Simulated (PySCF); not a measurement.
# VH3SO3 (SMILES [OH][V]([OH])([OH])=[S]): MP2/STO-3G

What is the vertical ionisation energy of VH3SO3 at MP2/STO-3G? Input form: a Python script.

Program for the calculation: PySCF 2.14.0.

### 1 The system as given

The species is VH3SO3 (8 atoms), meant as a singlet with charge 0. SMILES: `[OH][V]([OH])([OH])=[S]`. Geometry: relaxed at PBE0-D4/def2-TZVP. This is one conformer, not always the lowest.

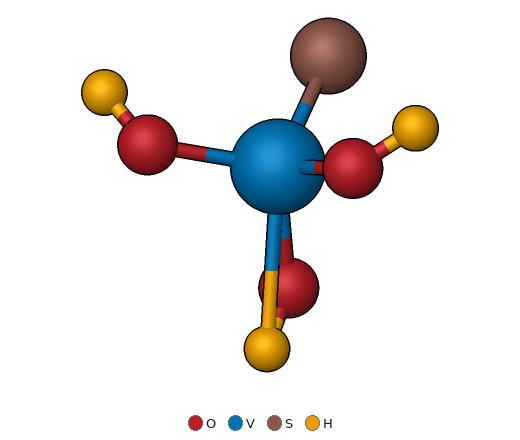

Viewed from a chosen angle; oxygen red, vanadium blue, sulfur brown, hydrogen amber.

### 2 A single-point energy at MP2/STO-3G

run.py

```python
from pyscf import gto, scf, mp

mol = gto.M(
    atom='''
O     -2.000086     1.965882     1.410870
V      0.096754     0.089762    -0.338828
O      2.639192    -0.683514     1.639904
O     -1.444129    -2.693805    -1.327533
S      1.287659     1.907679    -3.433254
H     -2.659790     3.546449     0.808614
H      4.376228    -0.472432     1.155568
H     -2.121784    -3.768114    -0.020787
''',
    spin=0,
    unit='bohr',
    basis='sto-3g',
    max_memory=1860,
    verbose=4,
)

calc0 = scf.RHF(mol)
calc0.conv_tol = 1e-10
calc0.kernel()
if not calc0.converged:
    calc0 = calc0.newton().run(calc0.mo_coeff, calc0.mo_occ)

pt = mp.MP2(calc0, frozen=13).run()
e_tot = pt.e_tot
print(f'total energy: {e_tot:.8f} hartree')
```

On the command line:

```console
$ OMP_NUM_THREADS=1 python run.py
```

The program printed:

```text
PySCF version 2.14.0

[... 70 lines left out ...]
converged SCF energy = -1549.76137592507
[... 1 line left out ...]
******** <class 'pyscf.mp.mp2.RMP2'> ********
nocc = 20, nmo = 32
frozen orbitals 13
E(RMP2) = -1550.20028340557  E_corr = -0.438907480503079
E(SCS-RMP2) = -1550.17731861804  E_corr = -0.41594269296676
E_corr(same-spin) = -0.127784173427233
E_corr(oppo-spin) = -0.311123307075846
total energy: -1550.20028341 hartree
```

Wall time 1.2 s (1 thread of Arm Neoverse V1, shared host); peak memory 0.12 GiB.

### 3 The doublet cation, same level

calc.py

```python
from pyscf import gto, mp

mol = gto.M(
    atom=[
    ('O', (-1.058400, 1.040300, 0.746600)),
    ('V', (0.051200, 0.047500, -0.179300)),
    ('O', (1.396600, -0.361700, 0.867800)),
    ('O', (-0.764200, -1.425500, -0.702500)),
    ('S', (0.681400, 1.009500, -1.816800)),
    ('H', (-1.407500, 1.876700, 0.427900)),
    ('H', (2.315800, -0.250000, 0.611500)),
    ('H', (-1.122800, -1.994000, -0.011000)),
],
    spin=1,
    verbose=3,
    charge=1,
    max_memory=1860,
    basis='sto-3g',
)

hf = mol.UHF()
hf.conv_tol = 1e-10
hf.kernel()
if not hf.converged:
    hf = hf.newton().run(hf.mo_coeff, hf.mo_occ)

pt = mp.MP2(hf, frozen=13).run()
energy = pt.e_tot
print('E = %.10f Eh' % energy)
```

On the command line:

```console
$ OMP_NUM_THREADS=1 python calc.py
```

The program printed:

```text
converged SCF energy = -1549.56402929176  <S^2> = 0.77146741  2S+1 = 2.0213534
E(UMP2) = -1549.98014325596  E_corr = -0.416113964205183
E(SCS-UMP2) = -1549.96014679199  E_corr = -0.39611750023224
E = -1549.9801432560 Eh
```

It took 1.5 s on 1 thread of Arm Neoverse V1, shared host; peak memory 0.12 GiB.

### 4 Results

At MP2/STO-3G, 13 core orbitals frozen:

```
                                                                  quantity           value
                                              singlet VH3SO3: total energy  -1550.20028 Eh
                      singlet VH3SO3: dipole moment (Hartree–Fock density)          1.76 D
                       singlet VH3SO3: HOMO energy (Hartree–Fock orbitals)        -6.51 eV
                       singlet VH3SO3: LUMO energy (Hartree–Fock orbitals)         6.50 eV
                     singlet VH3SO3: HOMO–LUMO gap (Hartree–Fock orbitals)        13.01 eV
              singlet VH3SO3: correlation energy (13 core orbitals frozen)      -438.9 mEh
                                              doublet cation: total energy  -1549.98014 Eh
doublet cation: HOMO energy (Hartree–Fock orbitals) (highest over α and β)       -14.38 eV
 doublet cation: LUMO energy (Hartree–Fock orbitals) (lowest over α and β)        -4.42 eV
              doublet cation: correlation energy (13 core orbitals frozen)      -416.1 mEh
                         doublet cation: ⟨S²⟩ of the reference determinant           0.771
                        vertical ionisation energy (to the doublet cation)        5.990 eV
```

What this shows: Removing an electron at fixed nuclei costs 5.99 eV (578 kJ/mol). In a minimal basis such a difference can be off by several eV, whatever the method.
